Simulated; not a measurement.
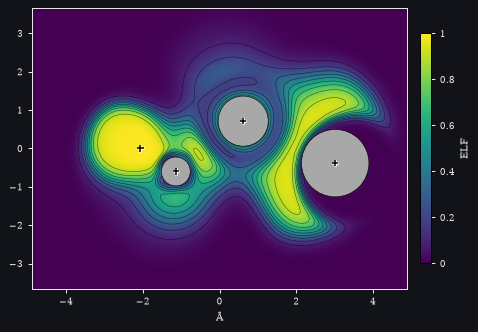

The ELF on a plane through atoms (crosses mark nuclei in the plane; grey discs cover the cores).

Level of theory: isolated molecule in a Gaussian basis; Kohn-Sham density functional theory, functional PBE0.

Candidates:
A. CH5LiSn (SMILES [Li][SnH2][CH3])
B. CH2AlCl2F
C. BFH3NO2 (SMILES NOB(O)F)

**Which candidate gave the map?**

Candidate A: CH5LiSn on the plane of atoms C1, Sn3 and Li2, which holds C, Li, Sn and H. C–Sn (2.19 Å): the ELF peaks at about 0.90 in the valence shell of C, 0.7 Å from its nucleus, and drops to about 0.20 between the two atoms. Li–Sn (2.64 Å): the ELF peaks at about 0.90 in the valence shell of Sn, 1.5 Å from its nucleus, and drops to about 0.25 between the two atoms.

Time and hardware: 3 timed runs behind this (inputs of 7 to 8 atoms) took 12 to 22 s of wall time each, on one thread of AMD EPYC (Zen 3). The hosts were shared with other jobs. The program was a development build.
